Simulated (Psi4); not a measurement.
Field calculation of BH₃O (charge −1)

- system: BH₃O, charge −1, multiplicity 2
- method: wB97/may-cc-pVTZ, UKS, dispersion D4, in an applied electric field, ddPCM solvent chloroform (Psi4 1.11)

The geometry comes from this level: GFN2-xTB.

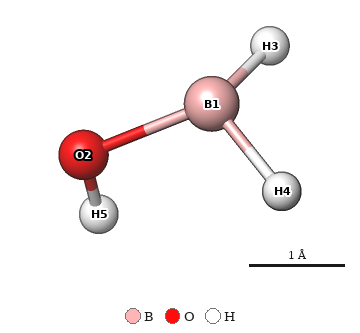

Fig. 1: The structure (ball-and-stick view, seen at a tilt; atoms are numbered from 1 in the order of the input). Bond lengths as drawn: B–H 1.27 Å, B–O 1.53 Å and H–O 0.96 Å.

The input (run.py):
```python
import psi4

psi4.set_memory(50000000)
psi4.set_num_threads(1)
psi4.set_output_file('output.dat', False)

geom = psi4.geometry("""
-1 2
B
O 1 1.52749
H 1 1.267057 2 111.74232
H 1 1.266831 3 109.51357 2 124.3733
H 2 0.962563 1 108.19583 4 -62.00387
units angstrom
symmetry c1
no_reorient
no_com
""")

psi4.set_options({
    'basis': 'may-cc-pVTZ',
    'reference': 'uks',
    'scf_type': 'df',
    'perturb_h': True,
    'perturb_with': 'dipole',
    'perturb_dipole': [0.0, 0.005, 0.0],
    'ddx': True,
    'ddx_model': 'pcm',
    'ddx_solvent': 'chloroform',
    'ddx_radii_set': 'uff',
})

E, wfn = psi4.energy("wb97-d4", return_wfn=True)
print(f'total energy {E:.8f} hartree = {E * 27.211386:.5f} eV')
```

Machine: 1 thread of AMD EPYC (Zen 3), 64 GiB of memory available, shared host.

Run as:
```bash
python run.py
```

What the program printed:
```
psi4.driver.p4util.exceptions.ValidationError: set_memory(): Requested 47.7 MiB (50.0 MB); minimum 250 MiB (263 MB). Please, sir, I want some more.
```

What the run reported:

- outcome: refused by the program

Diagnosis:

Some settings of this run were drawn to be unusual or wrong (memory_mb set to 50). The program refused the input: “psi4.driver.p4util.exceptions.ValidationError: set_memory(): Requested 47.7 MiB (50.0 MB); minimum 250 MiB (263 MB). Please, sir, I want some more.”

Timing: the Psi4 run behind this (5 atoms in its input) lasted 1.5 s of wall time on one thread of AMD EPYC 7R13 (Zen 3). The machine was shared, so the time is rough.
